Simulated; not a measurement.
## Y2ClO2F (built on the sites of a database entry of YOF): phonon inputs changed

Which inputs matter for the phonons of Y2ClO2F (built on the sites of a database entry of YOF), and which break the run?

Main program and level: unnamed code; DFT PBEsol, scalar-relativistic, plane waves, PAW.

The structure was built from a prototype and need not be the compound's stable phase.

### 1. Starting point

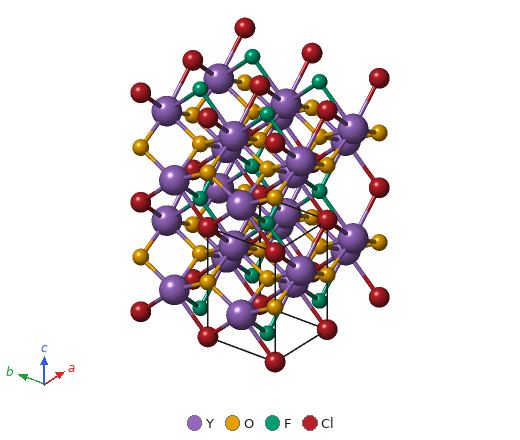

Start, viewed from a free direction; yttrium purple, oxygen orange, fluorine teal, chlorine red. 2×2×2 cells are drawn. Some periodic images of atoms are drawn too.

Structure file:

```cif
data_structure
_symmetry_space_group_name_H-M 'P-4m2'
_symmetry_Int_Tables_number 115
_cell_length_a 3.9679
_cell_length_b 3.9679
_cell_length_c 5.8387
_cell_angle_alpha 90.000
_cell_angle_beta 90.000
_cell_angle_gamma 90.000
_cell_volume 91.92
loop_
_atom_site_label
_atom_site_type_symbol
_atom_site_symmetry_multiplicity
_atom_site_Wyckoff_symbol
_atom_site_fract_x
_atom_site_fract_y
_atom_site_fract_z
_atom_site_occupancy
Y1 Y 2 g 0.50000 0.00000 0.68477 1
O1 O 1 d 0.00000 0.00000 0.50000 1
O2 O 1 c 0.50000 0.50000 0.50000 1
F1 F 1 b 0.50000 0.50000 0.00000 1
Cl1 Cl 1 a 0.00000 0.00000 0.00000 1
```

### 2. Linear response at the zone centre

The cell comes from relaxations at this level that are not shown. The zone centre comes first: it holds the modes that light can see, as far as symmetry allows. The response to a homogeneous field gives the Born charges and the dielectric tensor.

input.yaml reads:

```yaml
crystal:
  lattice:
    - [3.9678556729, 0.0, 0.0]
    - [0.0, 3.9678556729, 0.0]
    - [0.0, 0.0, 5.8386826923]
  atoms:
    - { symbol: "Y", position: [0.5, 0.0, 0.6847744398] }
    - { symbol: "Y", position: [0.0, 0.5, 0.3152255602] }
    - { symbol: O, position: [0.0, 0.0, 0.5] }
    - { symbol: O, position: [0.5, 0.5, 0.5] }
    - { symbol: F, position: [0.5, 0.5, 0.0] }
    - { symbol: Cl, position: [0.0, 0.0, 0.0] }
kpoints:
  mp_grid: { grid: [6, 6, 4] }
hamiltonian:
  xc: pbesol
scf:
  occupations: { method: fixed }
output:
  eigenvalues: true
phonons:
  method: dfpt
  dielectric: true
  rigid_motions: translations
```

On the command line:

```console
dft run input.yaml --threads 8 --pin off --max-ram 14336MiB --backend cpu --events-out ev --progress --plain --runs-dir out
```

Numbers of over 12 decimals in the logs are rounded to 6 here.

What it wrote:

```text
Engine: dft, aarch64-unknown-linux-gnu
Pseudopotentials: kind: paw
Pseudopotential: Y, paw, valence charge 11, recommended cutoff 420 eV (normal), Y.paw
Pseudopotential: O, paw, valence charge 6, recommended cutoff 420 eV (normal), O.paw
Pseudopotential: F, paw, valence charge 7, recommended cutoff 420 eV (normal), F.paw
Pseudopotential: Cl, paw, valence charge 7, recommended cutoff 420 eV (normal), Cl.paw
Functional definition: PBEsol
  exchange = pbesol_x
  correlation = pbesol_c
Crystal: 6 atoms, lattice volume = 91.924 Å³
Basis set: ecut = 420 eV, 1803 PW (Γ), exchange–correlation on 54×54×80 points (8 copies of the dense FFT grid, shifted against one another)
Bands: 30, of which v1, the nominal top of the filled ones, is band 24 counted from 1 (23 counted from 0)
Symmetry: 8 space group operations
k-points: 76 of 144 (irreducible under 1 space group operation, time reversal used)
Non-local potential: Y, projectors of the file, l = 0: 3, l = 1: 2, l = 2: 2, l = 3: 1
Non-local potential: O, projectors of the file, l = 0: 2, l = 1: 2, l = 2: 1
Non-local potential: F, projectors of the file, l = 0: 2, l = 1: 2, l = 2: 1
Non-local potential: Cl, projectors of the file, l = 0: 2, l = 1: 2, l = 2: 2
PAW form: soft (Blöchl's): semilocal exchange-correlation on the pseudo side does not see the compensation charge
PAW frozen core: Y, regenerated for the run's functional, and the local potential with it (the file was generated under x = pbe(κ = 0.804, μ = 0.219515), c = pbe(β = 0.066725))
PAW frozen core: O, regenerated for the run's functional, and the local potential with it (the file was generated under x = pbe(κ = 0.804, μ = 0.219515), c = pbe(β = 0.066725))
PAW frozen core: F, regenerated for the run's functional, and the local potential with it (the file was generated under x = pbe(κ = 0.804, μ = 0.219515), c = pbe(β = 0.066725))
PAW frozen core: Cl, regenerated for the run's functional, and the local potential with it (the file was generated under x = pbe(κ = 0.804, μ = 0.219515), c = pbe(β = 0.066725))
PAW one-centre angular grid: Y, 590 points (default); XC on 64 Gauss nodes
PAW one-centre angular grid: O, 110 points (default); XC on 64 Gauss nodes
PAW one-centre angular grid: F, 110 points (default); XC on 64 Gauss nodes
PAW one-centre angular grid: Cl, 110 points (default); XC on 64 Gauss nodes
Initial density: superposition of atomic densities (neutral atoms: chi_scale 0, normalization atom), corrected by the library's trained network
Initial wavefunctions: pseudopotential atomic-orbital guess
Functional: x = pbesol(κ = 0.804, μ = 0.123457), c = pbesol(β = 0.046)
SCF iter   1: F=—  HF=-10585.642166 eV  |F-HF|=—  |Δ(HF+E_count)|=         —  Δρ=1.41e-2  dr2=1.54e-1  ethr=1.77e-3  ⟨swp⟩=5.0  Hψ=8303  notcnv=0  defer=295
preconditioner: auto → Resta (q_TF=auto, 2.448 Å⁻¹)  ε∞=3.7  [insulator: Δε(μ)=4.863 eV  Ē_g=15.677 eV  n_scr=20 (ndim 8)  ℏωp=25.7 eV  f_vac=0.050  ε∞_Penn≈3.7]
SCF iter   2: F=—  HF=-10585.606507 eV  |F-HF|=—  |Δ(HF+E_count)|=   3.57e-2  Δρ=4.45e-3  dr2=1.24e-2  ethr=3.22e-4  ⟨swp⟩=2.0  Hψ=4185  notcnv=0  defer=297
SCF iter   3: F=—  HF=-10585.604106 eV  |F-HF|=—  |Δ(HF+E_count)|=   2.40e-3  Δρ=1.31e-3  dr2=1.47e-3  ethr=2.58e-5  ⟨swp⟩=2.0  Hψ=3472  notcnv=0  defer=303
SCF iter   4: F=—  HF=-10585.604226 eV  |F-HF|=—  |Δ(HF+E_count)|=   1.20e-4  Δρ=4.08e-4  dr2=1.37e-4  ethr=3.07e-6  ⟨swp⟩=2.0  Hψ=3319  notcnv=0  defer=304
SCF iter   5: F=—  HF=-10585.604268 eV  |F-HF|=—  |Δ(HF+E_count)|=   4.28e-5  Δρ=2.36e-4  dr2=4.29e-5  ethr=2.86e-7  ⟨swp⟩=2.0  Hψ=3848  notcnv=0  defer=119
SCF iter   6: F=—  HF=-10585.604270 eV  |F-HF|=—  |Δ(HF+E_count)|=   2.02e-6  Δρ=5.69e-5  dr2=2.72e-6  ethr=8.94e-8  ⟨swp⟩=2.0  Hψ=3277  notcnv=0  defer=98
SCF iter   7: F=—  HF=-10585.604274 eV  |F-HF|=—  |Δ(HF+E_count)|=   3.55e-6  Δρ=3.49e-5  dr2=9.47e-7  ethr=5.67e-9  ⟨swp⟩=2.0  Hψ=3303  notcnv=0  defer=99
SCF iter   8: F=—  HF=-10585.604274 eV  |F-HF|=—  |Δ(HF+E_count)|=   4.09e-8  Δρ=1.02e-5  dr2=8.20e-8  ethr=1.97e-9  ⟨swp⟩=2.0  Hψ=3297  notcnv=0  defer=99
SCF iter   9: F=—  HF=-10585.604274 eV  |F-HF|=—  |Δ(HF+E_count)|=   6.01e-8  Δρ=2.30e-6  dr2=5.33e-9  ethr=1.71e-10  ⟨swp⟩=2.0  Hψ=3089  notcnv=0  defer=99
SCF iter  10: F=—  HF=-10585.604274 eV  |F-HF|=—  |Δ(HF+E_count)|=   8.44e-9  Δρ=4.96e-7  dr2=2.56e-10  ethr=1.11e-11  ⟨swp⟩=2.7  Hψ=4147  notcnv=0  defer=99
SCF iter  11: F=-10585.604274 eV  HF=-10585.604274 eV  |F-HF|=2.18e-11  |Δ(HF+E_count)|=  2.73e-10  Δρ=2.14e-7  dr2=3.34e-11  ethr=1.00e-12  ⟨swp⟩=12.8  Hψ=13103  notcnv=0
SCF 1 converged in 11 iterations: F = -10585.604274 eV  dr2 = 3.34e-11
  greatest PAW one-centre occupation: 0.993 electrons in one spin orbital (limit 2), on the Y atom at site 1 (counted from 0), in its partial waves of l = 0
DFPT response loops at Γ: preconditioner auto → none (the input reference at scf.mixing.eps_inf says where Resta's filter doesn't serve); β = 0.50; Broyden in place of MSR1
── the response to a field inside a basis, on 6×6×4 k-points: an SCF that follows is theirs, and a resumed run solves both again ──
Bands: 25, of which v1, the nominal top of the filled ones, is band 24 counted from 1 (23 counted from 0)
k-points: 12 of 144 (time reversal used)
Initial density: handed on by an earlier stage of this run
Initial wavefunctions: pseudopotential atomic-orbital guess (no wavefunctions were taken with the density)
Eigensolver: Dense (12 Hₖ)
SCF iter   1: F=—  HF=-10585.593897 eV  |F-HF|=—  |Δ(HF+E_count)|=         —  Δρ=4.52e-4  dr2=3.82e-5  ethr=1.00e-1
preconditioner: auto → Resta (q_TF=auto, 2.448 Å⁻¹)  ε∞=4.0  [insulator: Δε(μ)=5.101 eV  Ē_g=14.793 eV  n_scr=20 (ndim 8)  ℏωp=25.7 eV  f_vac=0.045  ε∞_Penn≈4.0]
SCF iter   2: F=—  HF=-10585.593892 eV  |F-HF|=—  |Δ(HF+E_count)|=   4.55e-6  Δρ=1.83e-4  dr2=1.25e-5  ethr=7.97e-8
SCF iter   3: F=—  HF=-10585.593892 eV  |F-HF|=—  |Δ(HF+E_count)|=   1.27e-7  Δρ=9.34e-5  dr2=1.52e-6  ethr=2.61e-8
SCF iter   4: F=-10585.593893 eV  HF=-10585.593893 eV  |F-HF|=1.86e-8  |Δ(HF+E_count)|=   2.08e-7  Δρ=7.75e-6  dr2=3.64e-8  ethr=3.16e-9
SCF 1 converged in 4 iterations: F = -10585.593893 eV  dr2 = 3.64e-8
DFPT response loops at Γ: mixed as the last ones told, above
SCF converged after 11 iterations
Free energy (F): -10585.604274 eV
Harris-Foulkes:  -10585.604274 eV  (|F-HF|=2.18e-11)
Internal energy: -10585.604274 eV  (E = F + TS)
E sigma→0 (E₀):  -10585.604274 eV
Fermi energy:    7.264743 eV
--- Per-component energies (eV) ---
  E_band       = -217.556653
  E_kinetic    = 1332.059171
  E_local      = -2588.871431  (includes V_loc(G=0)·N_el)
  E_nonlocal   = 301.343118
  E_hartree    = 897.043277
  E_xc         = -678.936990
  E_vxc        = -813.013666  (∫ρ·V_xc dr)
  E_paw        = -6686.632436  (= ΣΔE_a)
  E_vpaw       = -243.167261  (= ΣTr[D̂ρ^β])
  E_aug_tail   = 0.006998  (compensation charges beyond the density's cutoff)
  E_ewald      = -3162.104977
  E_core_change = 0.488996  (= ΣΔE_core)
  E_smearing   = -0.000000  (= −TS)
  E_closure    = -0.000000  (closes the sum)
  Σ components = -10585.604274   (vs F -10585.604274, Δ=0.00e0)
--- Band table (eV; the first three rows and the last of 76) ---
  k-point 0: bands = [... 20 lower, 6.6769, 7.0269, 7.0269, 7.2400, 12.6616, 12.6931, 12.7916, 13.2012, ... 2 higher]
  k-point 1: bands = [... 20 lower, 6.7525, 6.7525, 7.1049, 7.1049, 12.7362, 12.7492, 13.1985, 13.7081, ... 2 higher]
  k-point 2: bands = [... 20 lower, 6.8049, 6.8049, 7.1906, 7.1906, 12.8556, 12.8583, 13.6007, 14.2397, ... 2 higher]
  k-point 75: bands = [... 20 lower, 6.5896, 6.6630, 7.1645, 7.1645, 12.3991, 12.3991, 13.2944, 14.5126, ... 2 higher]
--- Phonons (Γ-DFPT): 11 representative perturbations + reference, on 76 of 144 k-points (Σ response iterations 33) ---
  k mesh reduced under 1 symmetry operation, with k and −k counted as one. Each operation leaves every solved perturbation unchanged. A smaller set is not considered because the run solves the response to a homogeneous field
  ASR residual: 2.470e-4 → 0.000e0 eV/Å²; symmetrization residual: 1.099e-5 eV/Å²
  ASR residual per site (eV/Å²): 7.28e-5 7.28e-5 1.84e-4 2.47e-4 1.33e-4 4.11e-6
  Γ frequencies (cm⁻¹): -131.29 0.00 0.00 0.00 34.66 34.66 184.60 184.60 251.86 263.49 280.63 280.63 332.03 332.03 370.07 476.32 482.55 482.55
  ε∞ (high-frequency dielectric tensor):
        3.918010     0.000000    -0.000000
        0.000000     3.918010     0.000000
       -0.000000     0.000000     3.694671
  softest optical mode at Γ: -131.29 cm⁻¹; the repairs (sum rule, projections) moved no ω² at Γ by more than (2.75 cm⁻¹)²
  Born effective charges Z* (e; rows j = field, columns β = displacement):
    site 0:
         4.15266    0.00000    0.00000
         0.00000    3.72872    0.00000
         0.00000    0.00000    3.37495
    site 1:
         3.72872    0.00000    0.00000
         0.00000    4.15266    0.00000
         0.00000    0.00000    3.37495
    site 2:
        -2.70499    0.00000   -0.00000
         0.00000   -2.70499    0.00000
        -0.00000    0.00000   -2.13483
    site 3:
        -2.70142    0.00000   -0.00000
         0.00000   -2.70142    0.00000
        -0.00000    0.00000   -1.67877
    site 4:
        -1.48443    0.00000    0.00000
         0.00000   -1.48443    0.00000
        -0.00000    0.00000   -1.42397
    site 5:
        -0.99054    0.00000   -0.00000
         0.00000   -0.99054    0.00000
        -0.00000    0.00000   -1.51234
  Z* charge neutrality: 2.884e-3 e pre-enforcement
  solved inside a basis spanned on kpoints, on 6×6×4 k-points, its susceptibility summed on 10×10×6: ε∞ is read to err by 1.0e-2, Z* by 1.7e-2 e (field_mesh: kpoints solves on kpoints); Z* is corrected for what the basis lacks
  optical modes at Γ without the LO–TO term, one row a degenerate level:
      ω (cm⁻¹)  modes    IR ((D/Å)²/amu)
       -131.29      1             3.1588
         34.66      2             5.4599
        184.60      2             2.3268
        251.86      1             8.5671
        263.49      1             0.0000
        280.63      2             1.4863
        332.03      2            55.6694
        370.07      1             0.0955
        476.32      1             8.6769
        482.55      2             0.0011
  optical modes at Γ + LO–TO along q̂ = [1.0000, 0.0000, 0.0000]:
      ω (cm⁻¹)  modes    IR ((D/Å)²/amu)
       -131.29      1             3.1588
         34.66      1             2.7299
         82.24      1             0.3082
        184.60      1             1.1634
        190.97      1             0.1351
        251.86      1             8.5671
        263.49      1             0.0000
        280.63      1             0.7432
        281.93      1             0.0202
[...]
optical modes at Γ + LO–TO along q̂ = [0.0000, 1.0000, 0.0000]:
      ω (cm⁻¹)  modes    IR ((D/Å)²/amu)
[...]
482.55      1             0.0005
        542.09      1            32.0059
  optical modes at Γ + LO–TO along q̂ = [0.0000, 0.0000, 1.0000]:
      ω (cm⁻¹)  modes    IR ((D/Å)²/amu)
        -85.48      1             0.7480
         34.66      2             5.4599
        184.60      2             2.3268
        263.49      1             0.0000
        280.63      2             1.4863
        323.65      1             4.2941
        332.03      2            55.6694
        371.14      1             0.1626
        482.55      2             0.0011
        550.97      1            15.2935
```

Wall time 44 s (8 threads of Arm Neoverse V2, shared host); peak memory 1.2 GiB; 5.2 min of CPU time.

Numbers from this step:

| Quantity | Value |
| --- | --- |
| gap on the k-mesh | 5.030 eV |
| volume per atom | 15.32 Å³ |
| sum-rule residual before enforcement | 2.47e-4 eV/Å² |
| miss of the charge sum rule | 0.002884 e |
| estimated error of the dielectric tensor | 0.01048 |
| estimated error of the Born charges | 0.01700 e |
| point group | -42m |
| highest optical mode at the zone centre (no LO-TO term) | 482.6 cm⁻¹ |
| lowest optical zone-centre mode | -131.3 cm⁻¹ |
| mean high-frequency dielectric constant | 3.844 |
| largest Born charge (third of the trace) | 3.752 e |
| top of the zone-centre spectrum with the field | 551.0 cm⁻¹ |

Without the LO-TO term. Patterns of degenerate modes are one choice out of their space. The modes at Γ (shares of kinetic energy by element, %) (negative means imaginary):

| mode | frequency (cm⁻¹) | symmetry | Y % | O % | F % | Cl % |
| --- | --- | --- | --- | --- | --- | --- |
| 1 | -131.3 | B2 | 5 | 8 | 81 | 6 |
| 2 | 0.0 | acoustic | 67 | 12 | 7 | 13 |
| 3 | 0.0 | acoustic | 67 | 12 | 7 | 13 |
| 4 | 0.0 | acoustic | 67 | 12 | 7 | 13 |
| 5 | 34.7 | E | 40 | 2 | 34 | 24 |
| 6 | 34.7 | E | 40 | 2 | 34 | 24 |
| 7 | 184.6 | E | 75 | 1 | 17 | 7 |
| 8 | 184.6 | E | 75 | 1 | 17 | 7 |
| 9 | 251.9 | B2 | 22 | 14 | 4 | 60 |
| 10 | 263.5 | A1 | 100 | 0 | 0 | 0 |
| 11 | 280.6 | E | 1 | 2 | 42 | 55 |
| 12 | 280.6 | E | 1 | 2 | 42 | 55 |
| 13 | 332.0 | E | 16 | 83 | 0 | 0 |
| 14 | 332.0 | E | 16 | 83 | 0 | 0 |
| 15 | 370.1 | B2 | 2 | 80 | 4 | 14 |
| 16 | 476.3 | B2 | 5 | 86 | 4 | 6 |
| 17 | 482.6 | E | 0 | 100 | 0 | 0 |
| 18 | 482.6 | E | 0 | 100 | 0 | 0 |

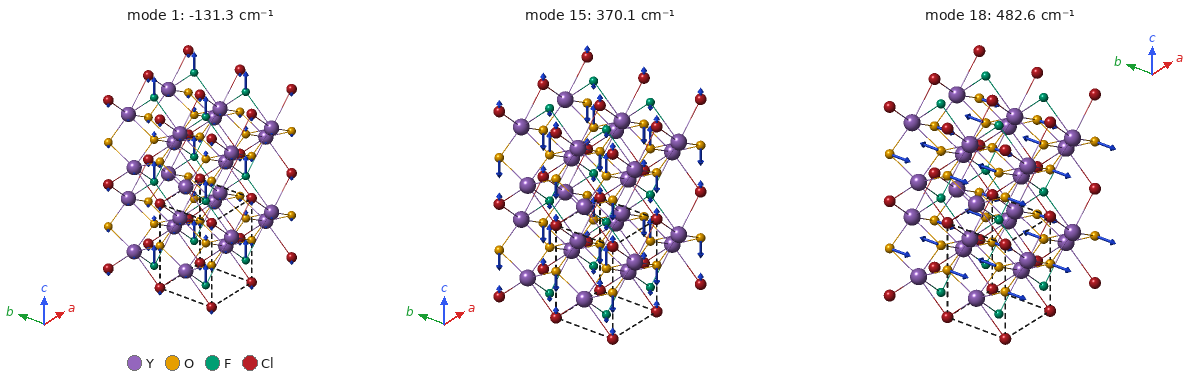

Displacement patterns of modes 1, 15 and 18 at Γ; arrows are exaggerated. 2×2×2 cells are drawn. Some periodic images of atoms are drawn too.

Before it was imposed, the acoustic sum rule was missed by 2.5e-4 eV/Å² and the charge sum rule by 0.0029 e. Small misses are needed for a sound result but don't prove that mesh and cutoff are converged. The lowest optical mode is imaginary, 131.3i cm⁻¹, so the energy falls along it.

(Part 1 of 3 ends here.)

[Logs are printed without paths, hosts, clocks, repeated set-up lines and the standing remarks that a program may print on its own settings, such as how far it seeks lower states.]

[Hosts, paths, dates, database ids (printed as entryN), source tags and the programs' standing remarks are cut or masked in the printed files.]
